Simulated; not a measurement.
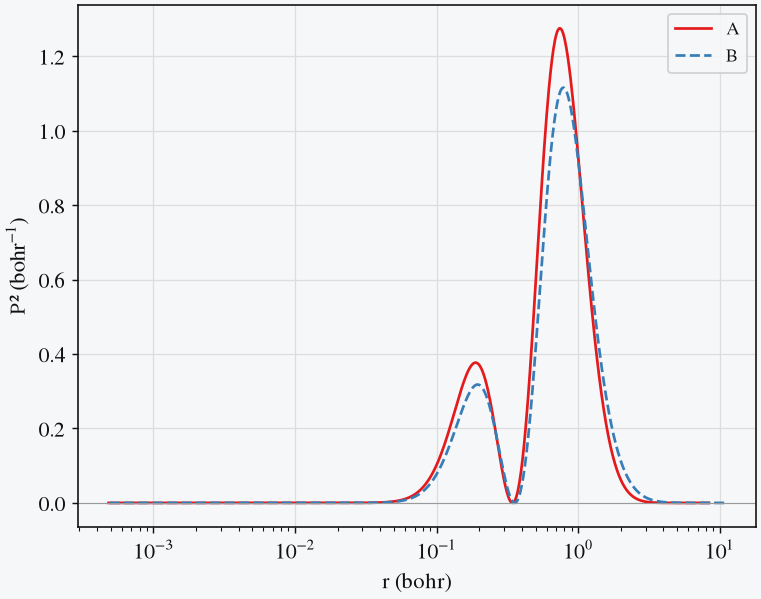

Two nuclei with the same 101 electrons, [Rn] 5f14 7s1 (high spin), were computed: No⁺; Rf³⁺. Computed with the in-house radial solver: scalar-relativistic Kohn-Sham, LDA (Slater exchange, VWN5 correlation), spin-polarised, spherical densities, finite nucleus.

The plot shows P² of the 5f up orbital in both runs (large components where relativistic).

> Which curve belongs to which run?

A is Rf³⁺ (⟨r⟩ = 0.935 bohr, eigenvalue −46.2 eV); B is No⁺ (⟨r⟩ = 1.06 bohr, eigenvalue −13.1 eV). The larger nuclear charge pulls the orbital in.

Timing: of two timed runs behind this, the shorter needed 7.6 s of wall time and the longer 13 s, on one thread (processor not recorded).
